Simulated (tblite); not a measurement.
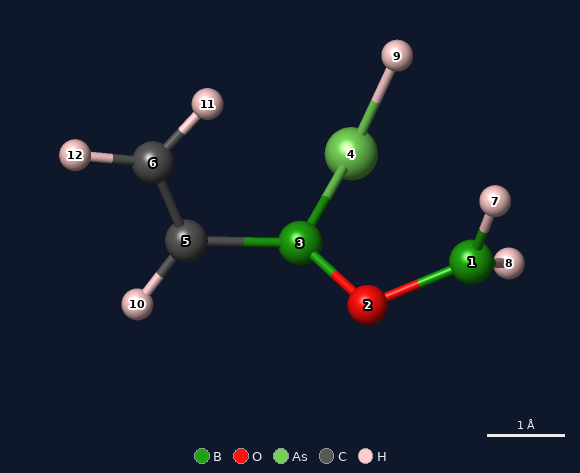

This is the input geometry for a relaxation of C₂H₆AsB₂O (multiplicity 2). Style: ball-and-stick. Shown at a tilt.

Level of theory: tblite 0.8.0, GFN2-xTB geometry optimisation, gas phase.

```xyz
12

B     1.9693   -1.1681   -0.5231
O     0.6741   -0.8799   -1.1732
B     0.0978    0.3042   -0.5767
As    1.2286    1.7381    0.3704
C    -1.4587    0.3985   -0.5898
C    -2.1250    0.0741    0.5044
H     1.9822   -1.8629    0.4199
H     2.7995   -0.3130   -0.6869
H     1.5334    1.1098    1.8041
H    -1.9519    0.7275   -1.5088
H    -1.5428   -0.2388    1.3554
H    -3.2053    0.1096    0.5784
```

Predict the outcome.

Over 122 geometry steps the energy falls by 1.753 eV. H11 moves most after the best rigid fit: 1.69 Å. By element the largest moves are H 1.69 Å, As 1.56 Å, O 1.05 Å, B 0.83 Å, C 0.59 Å. Among the contacts that change: B1–As4 3.129 → 4.027 Å, B1–O2 1.478 → 1.294 Å, O2–B3 1.446 → 1.313 Å, As4–H9 1.595 → 1.516 Å. Among the angles between lasting bonds that change: B1–O2–B3 109.1° → 179.2°, B3–As4–H9 104.1° → 93.3°, B3–C5–C6 118.8° → 124.6°. Among other motions, groups turn about B3–As4 by about 80°, B3–C5 by about 75°.

History of the run:

```csv
step,"E − E(0), eV"
0,0.0000
1,-0.3330
2,-0.4612
3,-0.5268
4,-0.5717
5,-0.6310
6,-0.6652
7,-0.7026
8,-0.7397
9,-0.8177
10,-0.8787
16,-1.0536
22,-1.2813
28,-1.4880
34,-1.5814
39,-1.6208
45,-1.6398
51,-1.6529
57,-1.6572
63,-1.6611
69,-1.6656
75,-1.6750
81,-1.6906
87,-1.7049
93,-1.7159
98,-1.7322
104,-1.7393
110,-1.7470
116,-1.7529
122,-1.7532
```

The structure at the end:

```xyz
12

B     2.0888   -1.0902   -0.9092
O     1.1260   -0.4481   -0.3294
B     0.1396    0.2014    0.2440
As    0.5196    1.5062    1.7390
C    -1.3284   -0.0502   -0.2563
C    -2.4088    0.5314    0.2542
H     2.4350   -2.1372   -0.4819
H     2.6217   -0.6177   -1.8534
H     2.0163    1.2727    1.6800
H    -1.4697   -0.7461   -1.0786
H    -2.3314    1.2326    1.0757
H    -3.4075    0.3443   -0.1100
```

After the run, drawn alike:

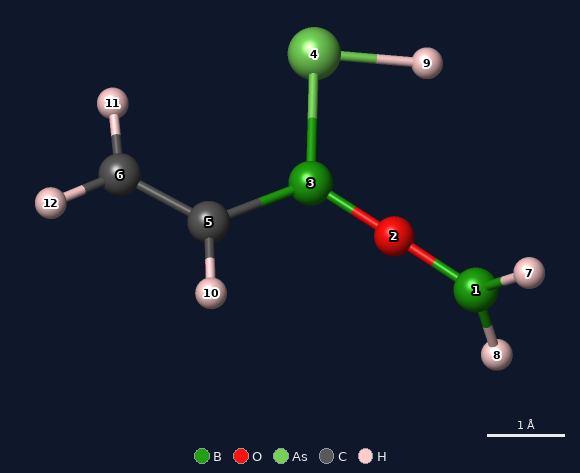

Timing: the GFN2-xTB geometry optimisation behind this (12 atoms in its input) took 0.68 s (wall time) on one thread of Arm Neoverse V1, with a peak memory of 0.18 GiB. The host was shared with other jobs, which can slow a run.
